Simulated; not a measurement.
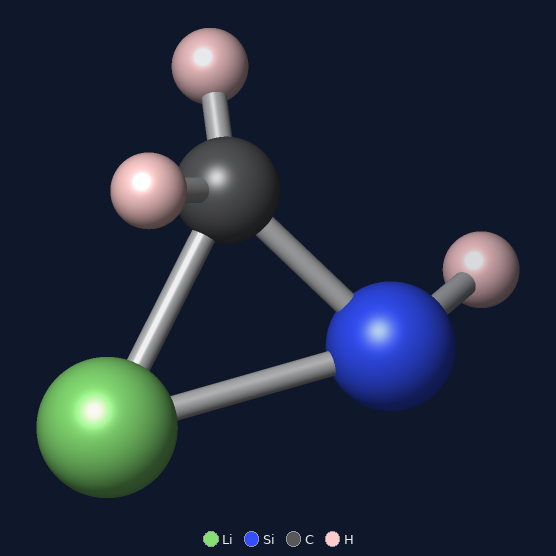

The computed structure is the end point of a PBE-D4/def2-SVP optimisation. No frequency run is at hand to confirm it as a minimum. Properties computed with RKS PBE-D4/def2-SVP.

Computed properties:

The species is CH₃LiSi.
- dipole moment: 5.25 D

Cost: the run behind this (6 atoms in its input) needed 24 s of wall time on 2 threads of Intel Xeon Platinum 8259CL. The host was shared, so the time is rough. The program was a development build.
